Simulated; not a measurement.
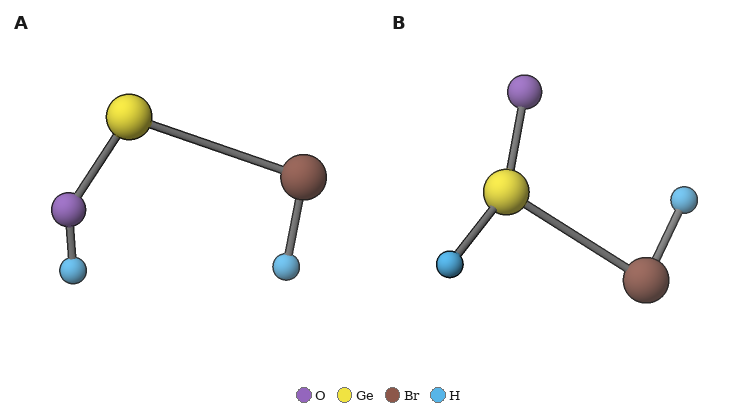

2 stationary structures of one formula. State: charge +1, singlet. Geometries: PBE0-D4/def2-TZVP. Electronic energies: RHF-CCSD(T) (frozen core)/def2-TZVPP, without zero-point energy. No frequency run is at hand to confirm each as a minimum.

### Which structure is the most stable?

A is lowest (Cs); B lies 2.452 eV above it (Cs).

Give E(B) − E(A) in eV at these levels too: RHF-CCSD(T) (frozen core)/def2-TZVPP; r2SCAN-D4/def2-TZVPP; PBE0-D4/def2-TZVP; B3LYP-D4/def2-TZVPP; ωB97M-V/def2-TZVPP; PBE0-D4/def2-TZVPP; PBE-D4/def2-TZVPP.

```csv
level,E(B) − E(A) (eV)
RHF-CCSD(T) (frozen core)/def2-TZVPP,+2.452
r2SCAN-D4/def2-TZVPP,+2.465
PBE0-D4/def2-TZVP,+2.638
B3LYP-D4/def2-TZVPP,+2.785
ωB97M-V/def2-TZVPP,+2.862
PBE0-D4/def2-TZVPP,+2.673
PBE-D4/def2-TZVPP,+2.459
```

Run times: 14 timed runs behind this (inputs of 5 atoms) needed 1.7 to 55 s of wall time each (median 4.1 s), on 2 threads of Arm Neoverse V2. The hosts were shared, and the program was a development build.
